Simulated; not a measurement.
# VPt3: a trial structure relaxed

Where does VPt3 go from the start given, A15 type (Pm-3n, No. 223)?

Computed with an electronic-structure code (DFT PBE, scalar-relativistic, plane waves, PAW, unless a step's input says otherwise).

## 1. The starting structure

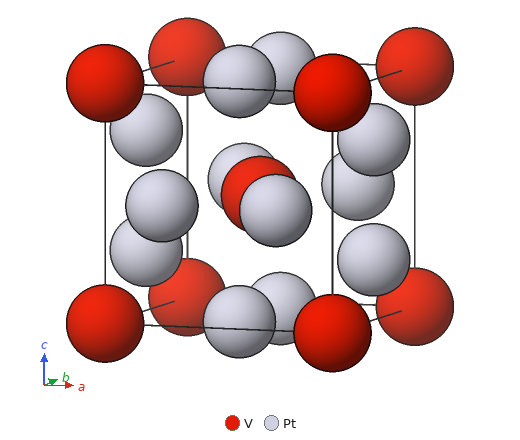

The starting structure, seen slightly off an axis (vanadium red, platinum light grey). Atoms on the faces are drawn again on the opposite ones.

As a file:

```cif
data_structure
_symmetry_space_group_name_H-M 'Pm-3n'
_symmetry_Int_Tables_number 223
_cell_length_a 4.9760
_cell_length_b 4.9760
_cell_length_c 4.9760
_cell_angle_alpha 90.000
_cell_angle_beta 90.000
_cell_angle_gamma 90.000
_cell_volume 123.21
loop_
_atom_site_label
_atom_site_type_symbol
_atom_site_symmetry_multiplicity
_atom_site_Wyckoff_symbol
_atom_site_fract_x
_atom_site_fract_y
_atom_site_fract_z
_atom_site_occupancy
V1 V 2 a 0.00000 0.00000 0.00000 1
Pt1 Pt 6 c 0.00000 0.50000 0.25000 1
```

## 2. Probe: one point at the start

File input.yaml:

```yaml
crystal:
  lattice:
    - [4.9759955354, 0.0, 0.0]
    - [0.0, 4.9759955354, 0.0]
    - [0.0, 0.0, 4.9759955354]
  atoms:
    - { symbol: V, position: [0.0, 0.0, 0.0], spin: 2.0 }
    - { symbol: V, position: [0.5, 0.5, 0.5], spin: 2.0 }
    - { symbol: Pt, position: [0.0, 0.5, 0.25] }
    - { symbol: Pt, position: [0.0, 0.5, 0.75] }
    - { symbol: Pt, position: [0.25, 0.0, 0.5] }
    - { symbol: Pt, position: [0.75, 0.0, 0.5] }
    - { symbol: Pt, position: [0.5, 0.75, 0.0] }
    - { symbol: Pt, position: [0.5, 0.25, 0.0] }
basis:
  ecutwfc: 420
kpoints:
  mp_grid: { grid: [4, 4, 4] }
hamiltonian:
  xc: pbe
scf:
  occupations: { method: gaussian, width: 0.1 }
  lower_state_search: "off"
output:
  forces: true
  stress: true
  eigenvalues: true
  populations: true
magnetization:
  spin_polarized: true
```

Started as:

```sh
dft run input.yaml --threads 1 --pin off --max-ram 2560MiB --backend cpu --events-out ev --progress --plain --runs-dir out
```

Standard output:

```text
Warning: RAYON_NUM_THREADS=1 ignored (pool sized by the plan → 1); use --threads N
Engine: dft, aarch64-unknown-linux-gnu
Pseudopotentials: kind: paw
Pseudopotential: V, paw, valence charge 13, recommended cutoff 420 eV (normal), V.paw
Pseudopotential: Pt, paw, valence charge 18, recommended cutoff 420 eV (normal), Pt.paw
Functional definition: PBE
  parameter kappa = 0.804
  parameter beta = 0.06672455060314922
  exchange = pbe_x(kappa = kappa, mu = beta*pi^2/3)
  correlation = pbe_c(beta = beta)
Crystal: 8 atoms, lattice volume = 123.208 Å³
Basis set: ecut = 420 eV, 2469 PW (Γ), exchange–correlation on 72×72×72 points (8 copies of the dense FFT grid, shifted against one another)
Bands: 83, of which v1, the nominal top of the filled ones, is band 67 counted from 1 (66 counted from 0)
Symmetry: 48 space group operations
Space group: Pm-3n (ITA 223), of the structure as read, at distance tolerance 5.0e-5 Å
Magnetic group: BNS 223.104 (UNI 1606), of the structure as read, at distance tolerance 5.0e-5 Å
k-points: 10 of 64
Non-local potential: V, projectors of the file, l = 0: 3, l = 1: 2, l = 2: 3, l = 3: 1
Non-local potential: Pt, projectors of the file, l = 0: 3, l = 1: 2, l = 2: 2, l = 3: 1
PAW form: soft (Blöchl's): semilocal exchange-correlation on the pseudo side does not see the compensation charge
PAW one-centre angular grid: V, 590 points (default); XC on 64 Gauss nodes
PAW one-centre angular grid: Pt, 590 points (default); XC on 64 Gauss nodes
Initial density: superposition of atomic densities (chi_scale 0.1, normalization cell, long waves kept (reshape's long-wave potential 0.00 eV rms))
Starting moments: Σ|m| = 4 μB on 2 of 8 sites
Initial wavefunctions: pseudopotential atomic-orbital guess
Functional: x = pbe(κ = 0.804, μ = 0.2195149727645171), c = pbe(β = 0.06672455060314922)
SCF iter   1: F=—  HF=-80983.046413 eV  |F-HF|=—  |Δ(HF+E_count)|=         —  Δρ=2.19e-1 (↑1.79e-1 ↓2.19e-1)  dr2=3.31e2  dr2_m=5.78e-1  M=2.883 μB ∫|m|=3.141 μB  β_m=0.30  ethr=3.10e-3  ⟨swp⟩=5.2  Hψ=4896  notcnv=0  defer=5
preconditioner: auto → Kerker (q_TF=auto, 2.767 Å⁻¹)  [metal: Δε(μ)=0.035 eV  Ē_g=6.059 eV  σ=0.100 eV  W_gap=0.19  n_scr=32 (ndim 8)  ℏωp=28.0 eV  f_vac=0.000  D(μ)=16.12/eV (n_scr^D=250)]
spin=Collinear: Kerker preconditioning applied to the charge; magnetization (m = ρ↑ − ρ↓) channel mixes plain (no charge-response kernel on spin).
SCF iter   2: F=—  HF=-80975.667925 eV  |F-HF|=—  |Δ(HF+E_count)|=    7.38e0  Δρ=1.70e-1 (↑1.70e-1 ↓5.39e-2)  dr2=7.18e1  dr2_m=4.25e0  M=0.535 μB ∫|m|=0.787 μB  β_m=0.30  ethr=3.10e-3  ⟨swp⟩=3.9  Hψ=3670  notcnv=0  defer=96
SCF iter   3: F=—  HF=-80967.314723 eV  |F-HF|=—  |Δ(HF+E_count)|=    8.35e0  Δρ=9.59e-2 (↑9.59e-2 ↓2.87e-2)  dr2=2.00e1  dr2_m=1.45e0  M=0.700 μB ∫|m|=1.265 μB  β_m=0.30  ethr=3.10e-3  ⟨swp⟩=2.8  Hψ=3121  notcnv=0  defer=154
SCF iter   4: F=—  HF=-81005.164869 eV  |F-HF|=—  |Δ(HF+E_count)|=    3.79e1  Δρ=3.52e-1 (↑2.98e-1 ↓3.52e-1)  dr2=7.16e2  dr2_m=8.98e-1  M=0.606 μB ∫|m|=0.688 μB  β_m=0.30  ethr=3.10e-3  ⟨swp⟩=4.0  Hψ=5060  notcnv=0  defer=162
SCF iter   5: F=—  HF=-80966.729026 eV  |F-HF|=—  |Δ(HF+E_count)|=    3.84e1  Δρ=7.13e-2 (↑7.13e-2 ↓3.99e-2)  dr2=1.99e1  dr2_m=3.36e-1  M=0.501 μB ∫|m|=0.794 μB  β_m=0.30  ethr=3.10e-3  ⟨swp⟩=4.0  Hψ=3840  notcnv=0  defer=102
SCF iter   6: F=—  HF=-80965.739240 eV  |F-HF|=—  |Δ(HF+E_count)|=   9.90e-1  Δρ=5.56e-2 (↑5.06e-2 ↓5.56e-2)  dr2=2.05e1  dr2_m=4.43e-2  M=0.327 μB ∫|m|=1.481 μB  β_m=1.00  ethr=3.10e-3  ⟨swp⟩=2.5  Hψ=3060  notcnv=0  defer=166
SCF iter   7: F=—  HF=-80965.153869 eV  |F-HF|=—  |Δ(HF+E_count)|=   5.85e-1  Δρ=3.07e-2 (↑2.97e-2 ↓3.07e-2)  dr2=6.05e0  dr2_m=5.00e-4  M=0.262 μB ∫|m|=1.397 μB  β_m=0.30  ethr=3.10e-3  ⟨swp⟩=2.1  Hψ=1987  notcnv=0  defer=133
SCF iter   8: F=—  HF=-80964.829374 eV  |F-HF|=—  |Δ(HF+E_count)|=   3.24e-1  Δρ=1.08e-2 (↑1.08e-2 ↓1.32e-3)  dr2=2.24e-1  dr2_m=2.94e-2  M=0.248 μB ∫|m|=1.013 μB  β_m=0.30  ethr=3.10e-3  ⟨swp⟩=2.1  Hψ=1926  notcnv=0  defer=127
Mixer restart at iter 8: flushing history
spin-set hold released at iteration 8 (site moments contracting): the magnetisation degrees of freedom join the quasi-Newton model from the next iteration; the mixer history was flushed
SCF iter   9: F=—  HF=-80964.834952 eV  |F-HF|=—  |Δ(HF+E_count)|=   5.58e-3  Δρ=8.25e-3 (↑1.48e-3 ↓8.25e-3)  dr2=1.46e-1  dr2_m=1.90e-2  M=0.198 μB ∫|m|=0.990 μB  β_m=0.30  ethr=1.67e-4  ⟨swp⟩=2.0  Hψ=2100  notcnv=0  defer=138
SCF iter  10: F=—  HF=-80964.833038 eV  |F-HF|=—  |Δ(HF+E_count)|=   1.91e-3  Δρ=5.99e-3 (↑5.99e-3 ↓2.72e-3)  dr2=1.83e-2  dr2_m=2.09e-2  M=0.199 μB ∫|m|=0.886 μB  β_m=0.15  ethr=1.09e-4  ⟨swp⟩=2.0  Hψ=1814  notcnv=0  defer=138
SCF iter  11: F=—  HF=-80964.838498 eV  |F-HF|=—  |Δ(HF+E_count)|=   5.46e-3  Δρ=4.70e-3 (↑4.70e-3 ↓2.89e-3)  dr2=5.66e-3  dr2_m=1.59e-2  M=0.176 μB ∫|m|=0.793 μB  β_m=0.21  ethr=1.36e-5  ⟨swp⟩=1.4  Hψ=1571  notcnv=0  defer=138
SCF iter  12: F=—  HF=-80964.848864 eV  |F-HF|=—  |Δ(HF+E_count)|=   1.04e-2  Δρ=2.98e-3 (↑2.98e-3 ↓2.67e-3)  dr2=3.06e-4  dr2_m=8.96e-3  M=0.127 μB ∫|m|=0.574 μB  β_m=0.49  ethr=4.22e-6  ⟨swp⟩=2.0  Hψ=2139  notcnv=0  defer=138
SCF iter  13: F=—  HF=-80964.858059 eV  |F-HF|=—  |Δ(HF+E_count)|=   9.20e-3  Δρ=9.78e-4 (↑4.06e-4 ↓9.78e-4)  dr2=3.52e-3  dr2_m=1.23e-4  M=0.021 μB ∫|m|=0.088 μB  β_m=0.75  ethr=2.28e-7  ⟨swp⟩=3.1  Hψ=3265  notcnv=0  defer=138
SCF iter  14: F=—  HF=-80964.858034 eV  |F-HF|=—  |Δ(HF+E_count)|=   2.51e-5  Δρ=2.00e-4 (↑1.18e-4 ↓2.00e-4)  dr2=1.13e-4  dr2_m=9.45e-6  M=0.006 μB ∫|m|=0.023 μB  β_m=0.82  ethr=2.28e-7  ⟨swp⟩=2.2  Hψ=2402  notcnv=0  defer=138
SCF iter  15: F=—  HF=-80964.858062 eV  |F-HF|=—  |Δ(HF+E_count)|=   2.79e-5  Δρ=7.57e-5 (↑7.57e-5 ↓5.41e-5)  dr2=3.05e-5  dr2_m=6.76e-7  M=0.002 μB ∫|m|=0.006 μB  β_m=0.91  ethr=8.40e-8  ⟨swp⟩=2.0  Hψ=2205  notcnv=0  defer=138
SCF iter  16: F=—  HF=-80964.857881 eV  |F-HF|=—  |Δ(HF+E_count)|=   1.81e-4  Δρ=3.71e-5 (↑3.71e-5 ↓1.77e-5)  dr2=5.68e-6  dr2_m=1.64e-7  M=0.001 μB ∫|m|=0.003 μB  β_m=0.78  ethr=2.27e-8  ⟨swp⟩=1.1  Hψ=1633  notcnv=0  defer=132
iter 17 did not close the SCF: its close was put off for a magnetic moment that had not settled (scf_convergence_deferred on its scf_iter line)
SCF iter  17: F=-80964.857881 eV  HF=-80964.857881 eV  |F-HF|=4.96e-9  |Δ(HF+E_count)|=   4.86e-8  Δρ=3.88e-6 (↑3.88e-6 ↓3.53e-6)  dr2=2.06e-8  dr2_m=1.14e-8  M=0.000 μB ∫|m|=0.001 μB  β_m=0.89  ethr=7.46e-11  ⟨swp⟩=9.1  Hψ=6556  notcnv=0
iter 18 did not close the SCF: its close was put off for a magnetic moment that had not settled (scf_convergence_deferred on its scf_iter line)
SCF iter  18: F=-80964.857881 eV  HF=-80964.857881 eV  |F-HF|=1.01e-8  |Δ(HF+E_count)|=   8.54e-9  Δρ=1.43e-6 (↑1.08e-6 ↓1.43e-6)  dr2=1.18e-8  dr2_m=1.77e-10  M=-0.000 μB ∫|m|=0.000 μB  β_m=0.95  ethr=1.54e-11  ⟨swp⟩=1.1  Hψ=4103  notcnv=0
SCF iter  19: F=-80964.857881 eV  HF=-80964.857881 eV  |F-HF|=4.07e-10  |Δ(HF+E_count)|=  3.35e-10  Δρ=3.28e-7 (↑1.81e-7 ↓3.28e-7)  dr2=4.59e-10  dr2_m=1.25e-11  M=-0.000 μB ∫|m|=0.000 μB  ethr=8.78e-12  ⟨swp⟩=1.0  Hψ=3409  notcnv=0
WARN: the starting moments were not kept: the SCF closed with an absolute magnetisation of 2.5e-5 μB, where they sum to 4 μB in size (2 sites). That is at most 0.1 of that sum. Measured as dr2_m measures the in/out step, that magnetisation stands 9.1e-11 eV from none, at or under the dr2_threshold of 1.0e-7 eV: it is no larger than a step whose dr2_m would equal this threshold. The system may hold no moment; this SCF shows only that its start led to no more than that. To try another start: raise the starting moments (crystal.atoms[].spin, magnetization.per_species, magnetization.initial_magnetization, or on a non-collinear deck that types none of these the spinor_matrix: blocks that start its atoms; where the total moment is fixed, keep their sum and leave initial_magnetization as it is; typed ones take the place of any that the run laid by itself, positive ones on a crystal's lanthanoids without a Hubbard term where scf.initial_density.shell_occupations: [] is typed) or, if the notice of its spin-set hold's release reads "site moments contracting" or "site moments show no strong build", lengthen the hold (scf.mixing.spin_hold: { on: { confirm: 4 } }). Each may lead to a state that holds a moment. A second SCF, from the converged charge density, with the starting moments and any scf.initial_density.shell_occupations laid on it anew, would have followed, and was not run: the deck does not ask for one (magnetization.retry_lost_moments is false, the default). To let it run, set magnetization.retry_lost_moments: true and run the deck again, where that key's refused combinations let it; where memory then withholds it, that run's warning says so.
SCF 1 converged in 19 iterations: F = -80964.857881 eV  dr2 = 4.59e-10
SCF converged after 19 iterations
Magnetization: -0.0000 μB (67.0000 up, 67.0000 down)
Absolute magnetization: 0.0000 μB (∫|ρ↑−ρ↓|, with the PAW one-centre terms)
Spin contamination: 0.0000 ħ² per cell (⟨S²⟩ above its minimum at these occupations)
Per-site moments (μB) at R_I (Å): [(-6.949532035499502e-6, 1.1474372531417671), (-6.949532035580077e-6, 1.1474372531417671), (1.5186184584905343e-6, 1.0262990791762499), (1.5186184583878026e-6, 1.0262990791762499), (1.5186184583309262e-6, 1.0262990791762499), (1.5186184583871785e-6, 1.0262990791762499), (1.5186184584144022e-6, 1.0262990791762499), (1.5186184584598485e-6, 1.0262990791762499)]
Free energy (F): -80964.857881 eV
Harris-Foulkes:  -80964.857881 eV  (|F-HF|=4.07e-10)
Internal energy: -80964.838734 eV  (E = F + TS)
E sigma→0 (E₀):  -80964.848307 eV
Entropy (-TS):   -0.019147 eV (-2.393 meV/atom)
Fermi energy:    20.659949 eV
--- Per-component energies (eV) ---
  E_band       = -1253.189490
  E_kinetic    = 4498.413136
  E_local      = -11237.909386  (includes V_loc(G=0)·N_el)
  E_nonlocal   = 1103.762255
  E_hartree    = 4328.744773
  E_xc         = -1833.043982
  E_vxc        = -2149.529783  (∫ρ·V_xc dr)
  E_paw        = -58948.000825  (= ΣΔE_a)
  E_vpaw       = -2125.416971  (= ΣTr[D̂ρ^β])
  E_aug_tail   = 0.001731  (compensation charges beyond the density's cutoff)
  E_ewald      = -18876.806435
  E_smearing   = -0.019147  (= −TS)
  E_closure    = -0.000000  (closes the sum)
  Σ components = -80964.857881   (vs F -80964.857881, Δ=0.00e0)
--- Forces (eV/Å), atoms counted from 1 ---
  atom   1  V      0.00000000    -0.00000000     0.00000000
  atom   2  V      0.00000000    -0.00000000     0.00000000
  atom   3  Pt     0.00000000     0.00000000    -0.00000000
  atom   4  Pt     0.00000000     0.00000000     0.00000000
  atom   5  Pt     0.00000000    -0.00000000     0.00000000
  atom   6  Pt    -0.00000000     0.00000000     0.00000000
  atom   7  Pt     0.00000000     0.00000000     0.00000000
  atom   8  Pt    -0.00000000     0.00000000     0.00000000
  max |Σ_I F_I| component: 3.73e-17 eV/Å
--- Stress (GPa, compression-positive) ---
        1.325242       0.000000       0.000000
        0.000000       1.325242       0.000000
        0.000000      -0.000000       1.325242
  P = ⅓ Tr σ = 1.3252 GPa (13.252 kbar)
--- Band table (eV; the first three rows and the last of 20) ---
  k-point 0 ↑: bands = ["-77.6052", "-77.5974", "-77.5974", "-77.5490", "-77.5490", "-77.5490", "-44.1824", "-44.1823", "-32.3896", "-32.3896", "-32.3441", "-31.8193", "-31.8193", "-31.8193", "-31.7117", "-31.7117", "-31.7117", "-31.6999", "-31.6999", "-31.6999", "-31.6693", "-31.6693", "-31.6693", "-31.6077", "-31.6077", "-31.6077", "-17.9826", "-17.9826", "-17.9826", "-17.9819", "-17.9819", "-17.9819", "11.3568", "13.7001", "13.7001", "14.8782", "14.9096", "14.9096", "14.9096", "15.6736", "16.0456", "16.0456", "16.0456", "16.4250", "16.7243", "16.7243", "16.7243", "16.9623", "16.9623", "17.5990", "17.5990", "17.5990", "18.6579", "18.6579", "19.0003", "19.0003", "19.0003", "19.5649", "19.5649", "19.5649", "19.6290", "19.6290", "19.6290", "19.8171", "19.8171", "21.0386", "21.0386", "21.1451", "21.1451", "21.1451", "21.7095", "21.7095", "21.7095", "23.2001", "23.2001", "23.2001", "24.2336", "24.2336", "25.6535", "28.0221", "28.0221", "29.4120", "29.4120"]
  k-point 1 ↑: bands = ["-77.6030", "-77.5982", "-77.5914", "-77.5565", "-77.5490", "-77.5490", "-44.1825", "-44.1824", "-32.3861", "-32.3685", "-32.2620", "-31.8155", "-31.8155", "-31.8020", "-31.7352", "-31.7228", "-31.7228", "-31.7146", "-31.6954", "-31.6872", "-31.6872", "-31.6746", "-31.6746", "-31.6738", "-31.6080", "-31.6080", "-17.9837", "-17.9833", "-17.9823", "-17.9823", "-17.9816", "-17.9816", "11.8294", "13.5512", "14.1215", "14.6410", "15.0720", "15.0720", "15.1695", "15.5888", "15.9125", "16.1874", "16.1874", "16.2376", "16.2376", "16.4962", "16.6404", "16.7200", "17.3441", "17.3864", "18.0345", "18.0345", "18.4140", "18.6809", "18.6809", "18.9256", "18.9832", "19.3567", "19.4032", "19.4032", "19.4957", "19.7795", "19.8754", "19.8754", "19.9851", "20.8993", "21.0654", "21.0818", "21.0818", "21.3011", "21.5482", "21.6004", "21.6004", "21.6688", "23.5036", "23.5036", "24.0445", "24.7161", "25.7614", "26.4515", "27.6756", "27.6756", "27.7420"]
  k-point 2 ↑: bands = ["-77.6003", "-77.6003", "-77.5743", "-77.5743", "-77.5490", "-77.5490", "-44.1825", "-44.1825", "-32.3768", "-32.3768", "-31.9985", "-31.9985", "-31.8118", "-31.8118", "-31.7621", "-31.7621", "-31.7263", "-31.7263", "-31.6883", "-31.6883", "-31.6846", "-31.6846", "-31.6735", "-31.6735", "-31.6083", "-31.6083", "-17.9847", "-17.9847", "-17.9823", "-17.9823", "-17.9811", "-17.9811", "12.9015", "12.9015", "14.3883", "14.3883", "15.3091", "15.3091", "15.3298", "15.3298", "15.7271", "15.7271", "16.5994", "16.5994", "16.6138", "16.6138", "16.6424", "16.6424", "17.5645", "17.5645", "17.6889", "17.6889", "18.0525", "18.0525", "18.7691", "18.7691", "19.2694", "19.2694", "19.4193", "19.4193", "19.5896", "19.5896", "19.9438", "19.9438", "20.0739", "20.0739", "20.3165", "20.3165", "21.5119", "21.5119", "21.5310", "21.5310", "22.1773", "22.1773", "23.6059", "23.6059", "24.0878", "24.0878", "25.3508", "25.3508", "26.6060", "26.6060", "29.9641"]
  k-point 9 ↓: bands = ["-77.5746", "-77.5746", "-77.5746", "-77.5746", "-77.5746", "-77.5746", "-44.1827", "-44.1827", "-32.0027", "-32.0027", "-32.0027", "-32.0027", "-32.0027", "-32.0027", "-31.7852", "-31.7852", "-31.7208", "-31.7208", "-31.7208", "-31.7208", "-31.7208", "-31.7208", "-31.6941", "-31.6941", "-31.6941", "-31.6941", "-17.9835", "-17.9835", "-17.9835", "-17.9835", "-17.9835", "-17.9835", "15.1514", "15.1514", "15.1514", "15.1514", "15.1514", "15.1514", "16.0237", "16.0237", "16.5439", "16.5439", "16.5439", "16.5439", "16.5439", "16.5439", "16.6534", "16.6534", "16.6534", "16.6534", "17.0894", "17.0894", "17.0894", "17.0894", "17.0894", "17.0894", "19.0033", "19.0033", "19.0033", "19.0033", "19.0033", "19.0033", "20.4612", "20.4612", "20.4612", "20.4612", "20.4612", "20.4612", "21.7377", "21.7377", "21.7377", "21.7377", "22.0859", "22.0859", "22.1462", "22.1462", "22.1462", "22.1462", "22.1462", "22.1462", "32.1354", "32.1354", "32.1354"]
--- Löwdin populations: 8 sites ---
  site symbol       q [e]    m [muB]
     0      V     12.5541    -0.0000
     1      V     12.5541    -0.0000
     2     Pt     17.9595     0.0000
     3     Pt     17.9595     0.0000
     4     Pt     17.9595     0.0000
     5     Pt     17.9595     0.0000
     6     Pt     17.9595     0.0000
     7     Pt     17.9595     0.0000
  spilling = 0.008471 (of n_electrons = 134.000000)
```

Wall time 36 s (1 thread of Arm Neoverse V1, shared host); peak memory 0.5 GiB.

Site by site:

```tsv
atom	Löwdin electrons
V1	12.55
V2	12.55
Pt3	17.96
Pt4	17.96
Pt5	17.96
Pt6	17.96
Pt7	17.96
Pt8	17.96
```

The Löwdin counts miss 1.14 of the 134 electrons, which the atomic orbitals do not span, so they are no charges.

The probe gives pressure 1.3 GPa, largest force 0.00 eV/Å, gap on this mesh none (metal). By this gap the next run takes a mesh of 8×8×8.

[end of part 1 of 2]
